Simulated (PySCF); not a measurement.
C4H9ClGeO (SMILES [CH3][GeH2][O]C/C=C\Cl)

The calculation's input:

```
{"job": {"kind": "uv", "xc": "B3LYP", "basis": "def2-SVPD", "nstates": 8, "ntriplets": 3}, "charge": 0, "multiplicity": 1}
C      1.606045     1.203415     0.589927
Ge     1.576991    -0.630571    -0.149708
O      0.161905    -1.546599     0.379537
C     -1.180300    -1.428263    -0.027876
C     -1.743605    -0.072475     0.285780
C     -1.603419     0.969684    -0.514116
Cl    -0.816700     0.864070    -2.037287
H      2.622857     1.585592     0.605583
H      1.236622     1.188263     1.613743
H      0.993309     1.889518     0.012629
H      2.596145    -1.511056     0.503609
H      1.723371    -0.704883    -1.648527
H     -1.270564    -1.620394    -1.103705
H     -1.736051    -2.202944     0.511217
H     -2.211853     0.065337     1.250560
H     -1.962352     1.960249    -0.282777
```

Command:

```sh
OMP_NUM_THREADS=1 python probes_run.py task.json out
```

Geometry: GFN2-xTB.

Theory: PySCF, B3LYP/def2-SVPD, SCF density, gas phase.

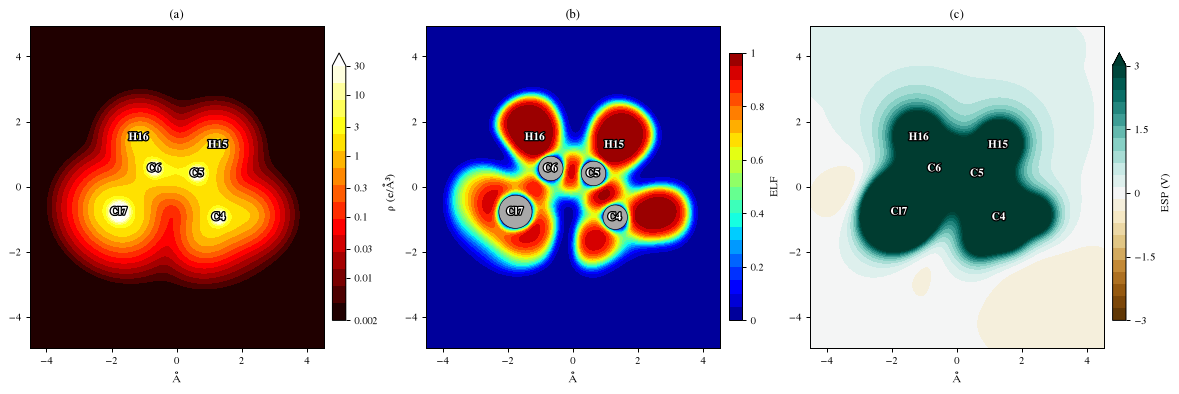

Figure 1. (a) total electron density; (b) ELF; (c) molecular electrostatic potential on the plane of atoms C5, C6 and H16. Grey discs cover the atomic cores in the ELF map.

### What do the fields say about this system?

- The section cuts through C, Cl and H sites.
- C–C (1.32 Å): ρ at the midpoint is about 2.4 e/Å³; the ELF peaks at about 0.95 between the atoms: a short, multiple covalent bond.
- C–Cl (1.72 Å): ρ at the midpoint is about 1.5 e/Å³; the ELF peaks at about 0.90 between the atoms; a shared electron pair.
- C–H (1.08 Å): ρ at the midpoint is about 2.1 e/Å³; the ELF climbs to about 1 towards the hydrogen, as it does in any bond to H: an ordinary covalent bond to hydrogen.
- C–C (1.50 Å): the density is about 1.8 e/Å³ at the midpoint; the ELF peaks at about 0.95 between the atoms, as expected for localised, covalent bonding.
- The ELF also peaks beside Cl7, away from the bonds: lone-pair regions.
- In this plane, outside the dense part of the molecule, the potential is most negative (−0.4 V) near C4.

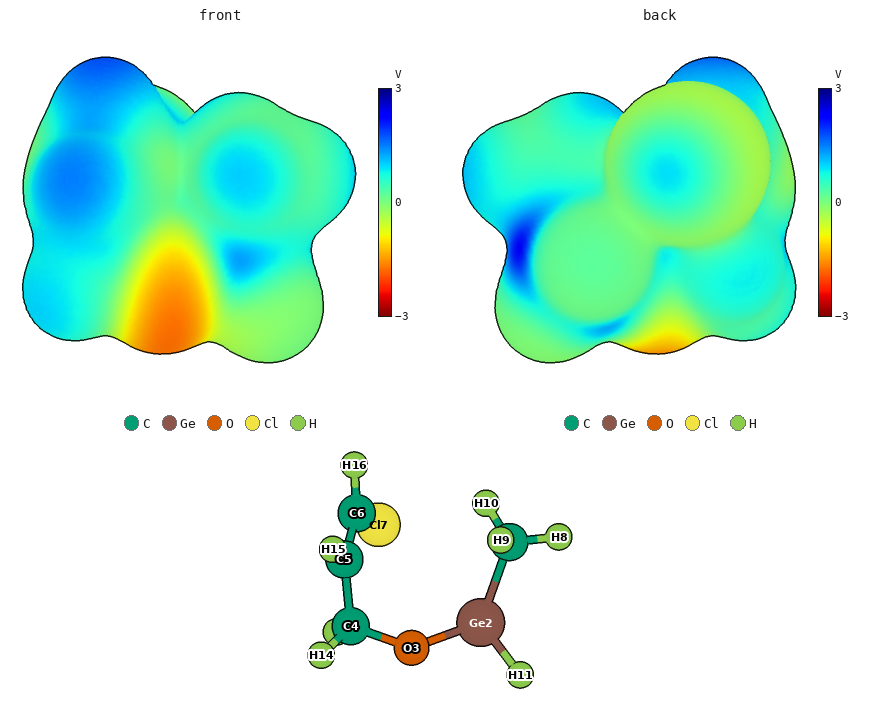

Figure 2. The molecular electrostatic potential painted on the density surface at 0.004 e/bohr³, seen from the front and from behind; the colour scale runs from red (negative) to blue (positive). The bare structure is drawn below in the same view.

### Where is the surface potential most negative and most positive?

The most negative region (about −1.7 V) lies over O3, the most positive (about +2.0 V) over Ge2. Cl7 shows a σ-hole: about +0.9 V at the tip opposite its bond, against about +0.1 V on its flanks. O3 is a likely acceptor of a hydrogen bond.

### How polar is the molecule by this calculation?

Its dipole moment is 1.74 D.

Cost: the TDDFT B3LYP/def2-SVPD run behind this (16 atoms in its input) took 69 s on one thread of Arm Neoverse V2, with a peak memory of 0.97 GiB. The host was shared with other jobs, which can slow a run.
